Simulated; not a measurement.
GaH₄BrO₂: molecular dynamics (part 1 of 3)

- system: GaH₄BrO₂
- method: RKS PBE0-D4/def2-SVP

It belongs to a series of runs on one base structure; here: dynamics from the highest image of the converged band. Figures and captions count atoms from 1; the log counts them from 0 in places.

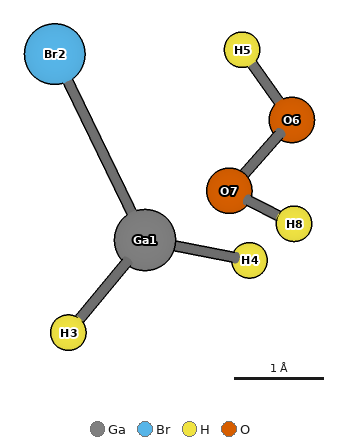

Fig. 1: The structure as given in the input (ball-and-stick view, seen at a tilt; atoms are numbered from 1 in the order of the input). Sticks mark near contacts. Bond lengths as drawn: Br–Ga 2.35 Å, Ga–H 1.56 Å, H–O 0.97 to 0.98 Å and O–O 1.43 Å.

### The input
```yaml
crystal:
  periodic: [false, false, false]
  atoms:
    - { symbol: Ga, position_ang: [-0.383547, -1.235046, -0.018665] }
    - { symbol: Br, position_ang: [1.920291, -1.457691, -0.417199] }
    - { symbol: H, position_ang: [-1.238924, -1.31542, -1.320459] }
    - { symbol: H, position_ang: [-0.823136, -1.44258, 1.462486] }
    - { symbol: H, position_ang: [1.299955, 0.956763, 0.403249] }
    - { symbol: O, position_ang: [0.387865, 1.110219, 0.715416] }
    - { symbol: O, position_ang: [-0.28652, 1.32551, -0.528576] }
    - { symbol: H, position_ang: [-0.875983, 2.058345, -0.296251] }
basis:
  gaussian: { orbitals: def2-SVP }
hamiltonian:
  xc: pbe0
  dispersion: d4
md:
  timestep: 0.5
  n_steps: 200
  ensemble: nve
  temperature: 100.0
  initial_velocities: maxwell_boltzmann
  seed: 5232
```

Machine: 2 threads of Intel Xeon (Sapphire Rapids), 16 GiB of memory available, shared host.

Run as:
```bash
dft run input.yaml --threads 2 --pin off --max-ram 3072MiB --backend cpu --events-out ev --progress --plain --runs-dir out
```

### Log
```
Engine: dft, x86_64-unknown-linux-gnu
Functional definition: PBE0
  parameter a = 0.25
  parameter kappa = 0.804
  parameter beta = 0.06672455060314922
  exchange = (1 - a)*pbe_x(kappa = kappa, mu = beta*pi^2/3) + a*exact_x
  correlation = pbe_c(beta = beta)
1165 factors; integrals over basis functions are off by at most 3.0e-4 eV
mean field evaluation 1: about -126542.3902 eV, gradient 3.4e1 eV
mean field evaluation 2: about -126542.3623 eV, gradient 3.6e1 eV
mean field evaluation 4: about -126544.2914 eV, gradient 7.3e-1 eV
mean field evaluation 8: about -126544.3091 eV, gradient 4.6e-2 eV
mean field -126544.30911634 eV, -4650.4175852120 hartree, gradient 1.5e-5 eV, S^2 0.000000; 0 other end points of the search recorded, 0 dependent functions left out
the calculation of the forces begins
reference -126544.30914439 eV, -4650.4175862429 hartree; 43, 43 occupied and 69, 69 virtual orbitals, 1165 factors
md step     0: t =     0.00 fs  T =   100.0 K  F+E_penalty+E_count = -126544.45383575 eV  E_kin = 0.077556 eV  conserved = -126544.37627975 eV  (26 SCF iters)
these checks for a lower state are left out or cut short: starts, cluster_reference, orbital_swaps, neighbouring_geometries, increment
1165 factors; integrals over basis functions are off by at most 3.0e-4 eV
mean field evaluation 16: about -126544.2854 eV, gradient 8.9e-1 eV
mean field -126544.30448512 eV, -4650.4174150177 hartree, gradient 7.4e-6 eV, S^2 0.000000; 0 other end points of the search recorded, 0 dependent functions left out
the calculation of the forces begins
reference -126544.30451312 eV, -4650.4174160469 hartree; 43, 43 occupied and 69, 69 virtual orbitals, 1165 factors
md step     1: t =     0.50 fs  T =    94.1 K  F+E_penalty+E_count = -126544.44913866 eV  E_kin = 0.073016 eV  conserved = -126544.37612232 eV  (32 SCF iters)
[... from here on the SCF iterations and repeated set-up lines of each step are left out, up to the last step ...]
md step     2: t =     1.00 fs  T =    79.3 K  F+E_penalty+E_count = -126544.43727037 eV  E_kin = 0.061514 eV  conserved = -126544.37575686 eV  (31 SCF iters)
md step     3: t =     1.50 fs  T =    62.6 K  F+E_penalty+E_count = -126544.42386881 eV  E_kin = 0.048512 eV  conserved = -126544.37535679 eV  (31 SCF iters)
md step     4: t =     2.00 fs  T =    51.6 K  F+E_penalty+E_count = -126544.41512188 eV  E_kin = 0.040011 eV  conserved = -126544.37511128 eV  (25 SCF iters)
md step     5: t =     2.50 fs  T =    51.2 K  F+E_penalty+E_count = -126544.41483212 eV  E_kin = 0.039698 eV  conserved = -126544.37513431 eV  (24 SCF iters)
md step     6: t =     3.00 fs  T =    60.9 K  F+E_penalty+E_count = -126544.42265503 eV  E_kin = 0.047249 eV  conserved = -126544.37540589 eV  (24 SCF iters)
md step     7: t =     3.50 fs  T =    75.6 K  F+E_penalty+E_count = -126544.43438979 eV  E_kin = 0.058600 eV  conserved = -126544.37579023 eV  (31 SCF iters)
md step     8: t =     4.00 fs  T =    87.6 K  F+E_penalty+E_count = -126544.44406346 eV  E_kin = 0.067952 eV  conserved = -126544.37611191 eV  (31 SCF iters)
md step     9: t =     4.50 fs  T =    90.8 K  F+E_penalty+E_count = -126544.44668072 eV  E_kin = 0.070452 eV  conserved = -126544.37622880 eV  (31 SCF iters)
md step    10: t =     5.00 fs  T =    83.0 K  F+E_penalty+E_count = -126544.44047444 eV  E_kin = 0.064396 eV  conserved = -126544.37607868 eV  (31 SCF iters)
md step    11: t =     5.50 fs  T =    67.2 K  F+E_penalty+E_count = -126544.42786093 eV  E_kin = 0.052149 eV  conserved = -126544.37571204 eV  (31 SCF iters)
md step    12: t =     6.00 fs  T =    50.7 K  F+E_penalty+E_count = -126544.41458757 eV  E_kin = 0.039289 eV  conserved = -126544.37529864 eV  (31 SCF iters)
md step    13: t =     6.50 fs  T =    41.2 K  F+E_penalty+E_count = -126544.40705255 eV  E_kin = 0.031990 eV  conserved = -126544.37506285 eV  (24 SCF iters)
md step    14: t =     7.00 fs  T =    43.5 K  F+E_penalty+E_count = -126544.40888097 eV  E_kin = 0.033738 eV  conserved = -126544.37514325 eV  (23 SCF iters)
md step    15: t =     7.50 fs  T =    55.9 K  F+E_penalty+E_count = -126544.41884122 eV  E_kin = 0.043352 eV  conserved = -126544.37548955 eV  (25 SCF iters)
md step    16: t =     8.00 fs  T =    71.8 K  F+E_penalty+E_count = -126544.43159131 eV  E_kin = 0.055688 eV  conserved = -126544.37590361 eV  (31 SCF iters)
md step    17: t =     8.50 fs  T =    83.2 K  F+E_penalty+E_count = -126544.44067688 eV  E_kin = 0.064499 eV  conserved = -126544.37617782 eV  (31 SCF iters)
md step    18: t =     9.00 fs  T =    84.5 K  F+E_penalty+E_count = -126544.44174488 eV  E_kin = 0.065542 eV  conserved = -126544.37620304 eV  (27 SCF iters)
md step    19: t =     9.50 fs  T =    75.2 K  F+E_penalty+E_count = -126544.43431900 eV  E_kin = 0.058332 eV  conserved = -126544.37598658 eV  (31 SCF iters)
md step    20: t =    10.00 fs  T =    59.5 K  F+E_penalty+E_count = -126544.42174109 eV  E_kin = 0.046115 eV  conserved = -126544.37562561 eV  (31 SCF iters)
md step    21: t =    10.50 fs  T =    44.3 K  F+E_penalty+E_count = -126544.40963545 eV  E_kin = 0.034361 eV  conserved = -126544.37527431 eV  (26 SCF iters)
md step    22: t =    11.00 fs  T =    36.6 K  F+E_penalty+E_count = -126544.40346343 eV  E_kin = 0.028369 eV  conserved = -126544.37509397 eV  (25 SCF iters)
md step    23: t =    11.50 fs  T =    39.7 K  F+E_penalty+E_count = -126544.40600781 eV  E_kin = 0.030828 eV  conserved = -126544.37517986 eV  (25 SCF iters)
md step    24: t =    12.00 fs  T =    52.1 K  F+E_penalty+E_count = -126544.41592955 eV  E_kin = 0.040430 eV  conserved = -126544.37549972 eV  (25 SCF iters)
md step    25: t =    12.50 fs  T =    67.5 K  F+E_penalty+E_count = -126544.42827833 eV  E_kin = 0.052375 eV  conserved = -126544.37590368 eV  (31 SCF iters)
md step    26: t =    13.00 fs  T =    78.2 K  F+E_penalty+E_count = -126544.43681991 eV  E_kin = 0.060623 eV  conserved = -126544.37619677 eV  (31 SCF iters)
md step    27: t =    13.50 fs  T =    78.4 K  F+E_penalty+E_count = -126544.43706203 eV  E_kin = 0.060831 eV  conserved = -126544.37623113 eV  (31 SCF iters)
md step    28: t =    14.00 fs  T =    67.8 K  F+E_penalty+E_count = -126544.42854522 eV  E_kin = 0.052569 eV  conserved = -126544.37597666 eV  (31 SCF iters)
md step    29: t =    14.50 fs  T =    51.2 K  F+E_penalty+E_count = -126544.41526790 eV  E_kin = 0.039715 eV  conserved = -126544.37555267 eV  (31 SCF iters)
md step    30: t =    15.00 fs  T =    36.9 K  F+E_penalty+E_count = -126544.40379024 eV  E_kin = 0.028603 eV  conserved = -126544.37518745 eV  (25 SCF iters)
md step    31: t =    15.50 fs  T =    31.8 K  F+E_penalty+E_count = -126544.39973138 eV  E_kin = 0.024645 eV  conserved = -126544.37508612 eV  (24 SCF iters)
md step    32: t =    16.00 fs  T =    37.9 K  F+E_penalty+E_count = -126544.40466915 eV  E_kin = 0.029380 eV  conserved = -126544.37528929 eV  (25 SCF iters)
md step    33: t =    16.50 fs  T =    51.4 K  F+E_penalty+E_count = -126544.41549956 eV  E_kin = 0.039843 eV  conserved = -126544.37565662 eV  (26 SCF iters)
md step    34: t =    17.00 fs  T =    65.2 K  F+E_penalty+E_count = -126544.42651694 eV  E_kin = 0.050531 eV  conserved = -126544.37598546 eV  (32 SCF iters)
md step    35: t =    17.50 fs  T =    72.7 K  F+E_penalty+E_count = -126544.43251254 eV  E_kin = 0.056375 eV  conserved = -126544.37613784 eV  (32 SCF iters)
md step    36: t =    18.00 fs  T =    70.8 K  F+E_penalty+E_count = -126544.43098743 eV  E_kin = 0.054908 eV  conserved = -126544.37607900 eV  (31 SCF iters)
md step    37: t =    18.50 fs  T =    60.5 K  F+E_penalty+E_count = -126544.42280254 eV  E_kin = 0.046955 eV  conserved = -126544.37584753 eV  (27 SCF iters)
md step    38: t =    19.00 fs  T =    46.5 K  F+E_penalty+E_count = -126544.41159834 eV  E_kin = 0.036070 eV  conserved = -126544.37552855 eV  (31 SCF iters)
md step    39: t =    19.50 fs  T =    35.0 K  F+E_penalty+E_count = -126544.40240280 eV  E_kin = 0.027159 eV  conserved = -126544.37524380 eV  (26 SCF iters)
md step    40: t =    20.00 fs  T =    31.6 K  F+E_penalty+E_count = -126544.39966188 eV  E_kin = 0.024535 eV  conserved = -126544.37512696 eV  (25 SCF iters)
md step    41: t =    20.50 fs  T =    38.6 K  F+E_penalty+E_count = -126544.40515983 eV  E_kin = 0.029900 eV  conserved = -126544.37525942 eV  (25 SCF iters)
md step    42: t =    21.00 fs  T =    53.1 K  F+E_penalty+E_count = -126544.41681932 eV  E_kin = 0.041217 eV  conserved = -126544.37560232 eV  (25 SCF iters)
md step    43: t =    21.50 fs  T =    68.8 K  F+E_penalty+E_count = -126544.42935824 eV  E_kin = 0.053366 eV  conserved = -126544.37599228 eV  (31 SCF iters)
md step    44: t =    22.00 fs  T =    78.1 K  F+E_penalty+E_count = -126544.43682183 eV  E_kin = 0.060600 eV  conserved = -126544.37622168 eV  (31 SCF iters)
md step    45: t =    22.50 fs  T =    76.9 K  F+E_penalty+E_count = -126544.43575812 eV  E_kin = 0.059602 eV  conserved = -126544.37615633 eV  (30 SCF iters)
md step    46: t =    23.00 fs  T =    66.3 K  F+E_penalty+E_count = -126544.42723794 eV  E_kin = 0.051414 eV  conserved = -126544.37582373 eV  (30 SCF iters)
md step    47: t =    23.50 fs  T =    52.8 K  F+E_penalty+E_count = -126544.41639226 eV  E_kin = 0.040978 eV  conserved = -126544.37541382 eV  (31 SCF iters)
md step    48: t =    24.00 fs  T =    44.3 K  F+E_penalty+E_count = -126544.40950393 eV  E_kin = 0.034337 eV  conserved = -126544.37516671 eV  (25 SCF iters)
md step    49: t =    24.50 fs  T =    45.3 K  F+E_penalty+E_count = -126544.41037666 eV  E_kin = 0.035168 eV  conserved = -126544.37520883 eV  (26 SCF iters)
md step    50: t =    25.00 fs  T =    55.4 K  F+E_penalty+E_count = -126544.41841170 eV  E_kin = 0.042938 eV  conserved = -126544.37547369 eV  (24 SCF iters)
md step    51: t =    25.50 fs  T =    69.3 K  F+E_penalty+E_count = -126544.42953567 eV  E_kin = 0.053752 eV  conserved = -126544.37578394 eV  (31 SCF iters)
md step    52: t =    26.00 fs  T =    81.1 K  F+E_penalty+E_count = -126544.43885563 eV  E_kin = 0.062866 eV  conserved = -126544.37598956 eV  (31 SCF iters)
md step    53: t =    26.50 fs  T =    86.4 K  F+E_penalty+E_count = -126544.44301460 eV  E_kin = 0.066980 eV  conserved = -126544.37603462 eV  (31 SCF iters)
md step    54: t =    27.00 fs  T =    84.1 K  F+E_penalty+E_count = -126544.44117660 eV  E_kin = 0.065242 eV  conserved = -126544.37593481 eV  (31 SCF iters)
md step    55: t =    27.50 fs  T =    76.3 K  F+E_penalty+E_count = -126544.43487408 eV  E_kin = 0.059142 eV  conserved = -126544.37573253 eV  (31 SCF iters)
md step    56: t =    28.00 fs  T =    66.8 K  F+E_penalty+E_count = -126544.42733095 eV  E_kin = 0.051846 eV  conserved = -126544.37548518 eV  (27 SCF iters)
md step    57: t =    28.50 fs  T =    60.8 K  F+E_penalty+E_count = -126544.42246949 eV  E_kin = 0.047190 eV  conserved = -126544.37527967 eV  (31 SCF iters)
md step    58: t =    29.00 fs  T =    62.2 K  F+E_penalty+E_count = -126544.42348422 eV  E_kin = 0.048261 eV  conserved = -126544.37522327 eV  (25 SCF iters)
md step    59: t =    29.50 fs  T =    72.0 K  F+E_penalty+E_count = -126544.43119534 eV  E_kin = 0.055812 eV  conserved = -126544.37538361 eV  (25 SCF iters)
md step    60: t =    30.00 fs  T =    86.9 K  F+E_penalty+E_count = -126544.44309376 eV  E_kin = 0.067379 eV  conserved = -126544.37571458 eV  (31 SCF iters)
md step    61: t =    30.50 fs  T =   100.7 K  F+E_penalty+E_count = -126544.45413077 eV  E_kin = 0.078084 eV  conserved = -126544.37604663 eV  (31 SCF iters)
md step    62: t =    31.00 fs  T =   107.2 K  F+E_penalty+E_count = -126544.45931702 eV  E_kin = 0.083137 eV  conserved = -126544.37618017 eV  (31 SCF iters)
md step    63: t =    31.50 fs  T =   104.0 K  F+E_penalty+E_count = -126544.45671532 eV  E_kin = 0.080692 eV  conserved = -126544.37602318 eV  (31 SCF iters)
md step    64: t =    32.00 fs  T =    94.3 K  F+E_penalty+E_count = -126544.44878065 eV  E_kin = 0.073111 eV  conserved = -126544.37566979 eV  (31 SCF iters)
md step    65: t =    32.50 fs  T =    84.5 K  F+E_penalty+E_count = -126544.44091126 eV  E_kin = 0.065566 eV  conserved = -126544.37534552 eV  (31 SCF iters)
md step    66: t =    33.00 fs  T =    81.0 K  F+E_penalty+E_count = -126544.43806627 eV  E_kin = 0.062824 eV  conserved = -126544.37524208 eV  (26 SCF iters)
md step    67: t =    33.50 fs  T =    85.7 K  F+E_penalty+E_count = -126544.44187893 eV  E_kin = 0.066497 eV  conserved = -126544.37538192 eV  (25 SCF iters)
md step    68: t =    34.00 fs  T =    96.2 K  F+E_penalty+E_count = -126544.45025733 eV  E_kin = 0.074624 eV  conserved = -126544.37563378 eV  (31 SCF iters)
md step    69: t =    34.50 fs  T =   107.6 K  F+E_penalty+E_count = -126544.45928598 eV  E_kin = 0.083443 eV  conserved = -126544.37584347 eV  (31 SCF iters)
md step    70: t =    35.00 fs  T =   115.6 K  F+E_penalty+E_count = -126544.46556978 eV  E_kin = 0.089634 eV  conserved = -126544.37593574 eV  (31 SCF iters)
md step    71: t =    35.50 fs  T =   118.1 K  F+E_penalty+E_count = -126544.46749597 eV  E_kin = 0.091581 eV  conserved = -126544.37591449 eV  (31 SCF iters)
md step    72: t =    36.00 fs  T =   115.4 K  F+E_penalty+E_count = -126544.46529272 eV  E_kin = 0.089481 eV  conserved = -126544.37581218 eV  (31 SCF iters)
md step    73: t =    36.50 fs  T =   109.5 K  F+E_penalty+E_count = -126544.46057334 eV  E_kin = 0.084917 eV  conserved = -126544.37565586 eV  (30 SCF iters)
md step    74: t =    37.00 fs  T =   103.6 K  F+E_penalty+E_count = -126544.45586125 eV  E_kin = 0.080384 eV  conserved = -126544.37547762 eV  (30 SCF iters)
md step    75: t =    37.50 fs  T =   101.4 K  F+E_penalty+E_count = -126544.45398852 eV  E_kin = 0.078646 eV  conserved = -126544.37534248 eV  (27 SCF iters)
md step    76: t =    38.00 fs  T =   105.3 K  F+E_penalty+E_count = -126544.45703418 eV  E_kin = 0.081694 eV  conserved = -126544.37534017 eV  (30 SCF iters)
md step    77: t =    38.50 fs  T =   115.3 K  F+E_penalty+E_count = -126544.46497791 eV  E_kin = 0.089457 eV  conserved = -126544.37552075 eV  (30 SCF iters)
md step    78: t =    39.00 fs  T =   127.9 K  F+E_penalty+E_count = -126544.47503923 eV  E_kin = 0.099221 eV  conserved = -126544.37581849 eV  (30 SCF iters)
md step    79: t =    39.50 fs  T =   137.6 K  F+E_penalty+E_count = -126544.48274614 eV  E_kin = 0.106687 eV  conserved = -126544.37605877 eV  (30 SCF iters)
md step    80: t =    40.00 fs  T =   139.9 K  F+E_penalty+E_count = -126544.48456016 eV  E_kin = 0.108485 eV  conserved = -126544.37607486 eV  (30 SCF iters)
md step    81: t =    40.50 fs  T =   134.7 K  F+E_penalty+E_count = -126544.48032507 eV  E_kin = 0.104479 eV  conserved = -126544.37584566 eV  (30 SCF iters)
md step    82: t =    41.00 fs  T =   126.4 K  F+E_penalty+E_count = -126544.47353624 eV  E_kin = 0.098009 eV  conserved = -126544.37552714 eV  (30 SCF iters)
md step    83: t =    41.50 fs  T =   120.8 K  F+E_penalty+E_count = -126544.46901094 eV  E_kin = 0.093679 eV  conserved = -126544.37533205 eV  (30 SCF iters)
md step    84: t =    42.00 fs  T =   121.7 K  F+E_penalty+E_count = -126544.46973248 eV  E_kin = 0.094373 eV  conserved = -126544.37535998 eV  (30 SCF iters)
md step    85: t =    42.50 fs  T =   128.7 K  F+E_penalty+E_count = -126544.47532447 eV  E_kin = 0.099782 eV  conserved = -126544.37554206 eV  (30 SCF iters)
md step    86: t =    43.00 fs  T =   138.3 K  F+E_penalty+E_count = -126544.48299817 eV  E_kin = 0.107263 eV  conserved = -126544.37573511 eV  (30 SCF iters)
md step    87: t =    43.50 fs  T =   146.8 K  F+E_penalty+E_count = -126544.48967383 eV  E_kin = 0.113831 eV  conserved = -126544.37584319 eV  (30 SCF iters)
md step    88: t =    44.00 fs  T =   151.7 K  F+E_penalty+E_count = -126544.49349976 eV  E_kin = 0.117644 eV  conserved = -126544.37585560 eV  (30 SCF iters)
md step    89: t =    44.50 fs  T =   152.6 K  F+E_penalty+E_count = -126544.49413851 eV  E_kin = 0.118334 eV  conserved = -126544.37580437 eV  (30 SCF iters)
md step    90: t =    45.00 fs  T =   150.4 K  F+E_penalty+E_count = -126544.49235389 eV  E_kin = 0.116638 eV  conserved = -126544.37571553 eV  (31 SCF iters)
md step    91: t =    45.50 fs  T =   147.0 K  F+E_penalty+E_count = -126544.48960910 eV  E_kin = 0.114012 eV  conserved = -126544.37559703 eV  (31 SCF iters)
md step    92: t =    46.00 fs  T =   144.9 K  F+E_penalty+E_count = -126544.48786003 eV  E_kin = 0.112392 eV  conserved = -126544.37546809 eV  (31 SCF iters)
md step    93: t =    46.50 fs  T =   146.7 K  F+E_penalty+E_count = -126544.48916685 eV  E_kin = 0.113780 eV  conserved = -126544.37538691 eV  (27 SCF iters)
md step    94: t =    47.00 fs  T =   153.9 K  F+E_penalty+E_count = -126544.49476449 eV  E_kin = 0.119332 eV  conserved = -126544.37543204 eV  (31 SCF iters)
md step    95: t =    47.50 fs  T =   165.4 K  F+E_penalty+E_count = -126544.50392099 eV  E_kin = 0.128293 eV  conserved = -126544.37562767 eV  (31 SCF iters)
md step    96: t =    48.00 fs  T =   177.7 K  F+E_penalty+E_count = -126544.51366763 eV  E_kin = 0.137786 eV  conserved = -126544.37588138 eV  (30 SCF iters)
md step    97: t =    48.50 fs  T =   185.9 K  F+E_penalty+E_count = -126544.52023345 eV  E_kin = 0.144210 eV  conserved = -126544.37602368 eV  (30 SCF iters)
md step    98: t =    49.00 fs  T =   187.7 K  F+E_penalty+E_count = -126544.52155081 eV  E_kin = 0.145609 eV  conserved = -126544.37594207 eV  (30 SCF iters)
md step    99: t =    49.50 fs  T =   184.6 K  F+E_penalty+E_count = -126544.51887485 eV  E_kin = 0.143185 eV  conserved = -126544.37568949 eV  (30 SCF iters)
md step   100: t =    50.00 fs  T =   181.2 K  F+E_penalty+E_count = -126544.51597820 eV  E_kin = 0.140529 eV  conserved = -126544.37544964 eV  (30 SCF iters)
md step   101: t =    50.50 fs  T =   181.9 K  F+E_penalty+E_count = -126544.51645203 eV  E_kin = 0.141072 eV  conserved = -126544.37537967 eV  (31 SCF iters)
md step   102: t =    51.00 fs  T =   188.1 K  F+E_penalty+E_count = -126544.52137535 eV  E_kin = 0.145888 eV  conserved = -126544.37548718 eV  (31 SCF iters)
md step   103: t =    51.50 fs  T =   197.9 K  F+E_penalty+E_count = -126544.52913828 eV  E_kin = 0.153480 eV  conserved = -126544.37565813 eV  (31 SCF iters)
md step   104: t =    52.00 fs  T =   208.0 K  F+E_penalty+E_count = -126544.53708515 eV  E_kin = 0.161309 eV  conserved = -126544.37577648 eV  (31 SCF iters)
md step   105: t =    52.50 fs  T =   215.9 K  F+E_penalty+E_count = -126544.54326772 eV  E_kin = 0.167463 eV  conserved = -126544.37580470 eV  (31 SCF iters)
md step   106: t =    53.00 fs  T =   220.9 K  F+E_penalty+E_count = -126544.54710242 eV  E_kin = 0.171331 eV  conserved = -126544.37577147 eV  (31 SCF iters)
```

The PBE0-D4/def2-SVP dynamics run behind this (8 atoms in its input) took 9.4 min (wall time) on 2 threads of Intel Xeon Platinum 8488C (Sapphire Rapids). The machine was shared, so the time is rough. The program was a development build.
